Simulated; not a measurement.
System: HfAgAu in the AlB2 type, space group P-6m2.

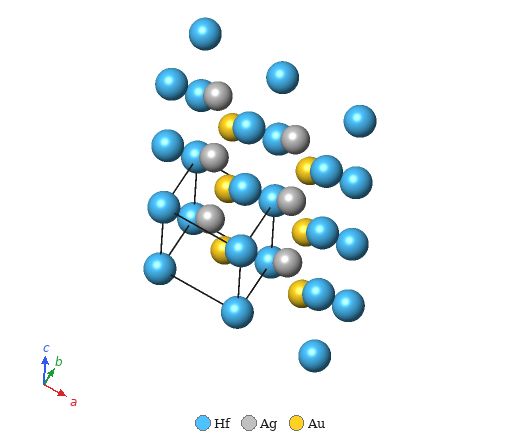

The structure (hafnium blue, silver light grey, gold yellow). 2×1×3 cells are drawn. Some periodic images of atoms are drawn too.

```xyz
3
Lattice="4.7216 0.0000 0.0000 -2.3608 4.0890 0.0000 0.0000 0.0000 2.8999" Properties=species:S:1:pos:R:3 pbc="T T T"
Hf    0.0000    0.0000    0.0000
Ag    0.0000    2.7260    1.4499
Au    2.3608    1.3630    1.4499
```

Method: DFT PBE, scalar-relativistic, plane waves, PAW; PAW set soft_1. Run with cutoff 420 eV, 6×6×8 k-mesh, Methfessel-Paxton occupations, smearing width 0.2 eV, 8×8×12 scattering mesh, 3×3×2 q-mesh, PAW set soft 1. The resistivity is not converged: the component that moves most changes by 37 % between the two finest meshes at 300 K. No spin–orbit coupling, which matters for Au and Hf. The structure is a hand-built model.

The structure was built from a prototype and need not be the compound's stable phase.

Predict the Eliashberg function α²F against phonon energy.

λ = 2∫α²F(ω)/ω dω weights soft modes most: the lower half of the spectrum holds 58 % of the area but 72 % of λ. The coupling constant from the curve is λ = 0.47; modes below 9.75 meV give half. Distinct peaks of the Eliashberg function α²F (α²F) stand at 7.42 and 10.82 meV; the one at 7.42 meV is strongest.

The Eliashberg function α²F has structure finer than the step of the table below, so its rows give means over 1 meV, whole bins alone (the curve runs from 0.089 to 22.8 meV). Peaks (meV: height): α²F 7.4: 0.514, 10.8: 0.489; α²F tr 7.4: 0.622, 10.8: 0.554.

Table of Eliashberg function α²F by phonon energy; means over each step:

```csv
phonon energy (meV),α²F,α²F tr
1,1.4e-4,5.1e-5
2,0.00131,5.5e-4
3,0.00424,0.00242
4,0.0107,0.00829
5,0.0291,0.0272
6,0.0625,0.0647
7,0.314,0.351
8,0.286,0.385
9,0.117,0.141
10,0.219,0.229
11,0.379,0.413
12,0.144,0.144
13,0.136,0.125
14,0.0864,0.0944
15,0.0935,0.112
16,0.0967,0.125
17,0.0940,0.121
18,0.0847,0.112
19,0.0568,0.0820
20,0.0397,0.0467
21,0.0532,0.0577
22,0.0590,0.0538
```

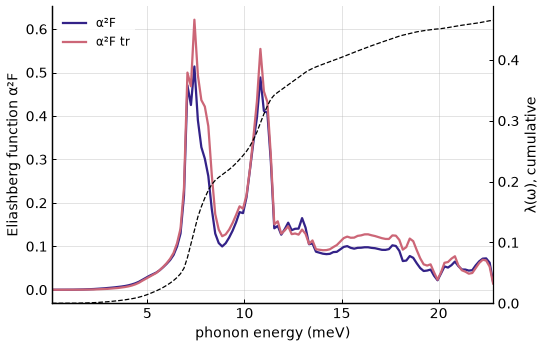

Eliashberg function α²F against phonon energy. The dashed line is the running λ.

Cost of the run (DFPT phonons and electron-phonon coupling, PBE, HfAgAu, 3 atoms, k-mesh 6×6×8, cutoff 420 eV, q-mesh 3×3×2, dense mesh 8×8×12): 4.3 min of wall time on 4 threads of Arm Neoverse V2, shared host.

[Logs are printed without paths, hosts, clocks, repeated set-up lines and the standing remarks that a program may print on its own settings, such as how far it seeks lower states.]

[Hosts, paths, dates, database ids (printed as entryN), source tags and the programs' standing remarks are cut or masked in the printed files.]
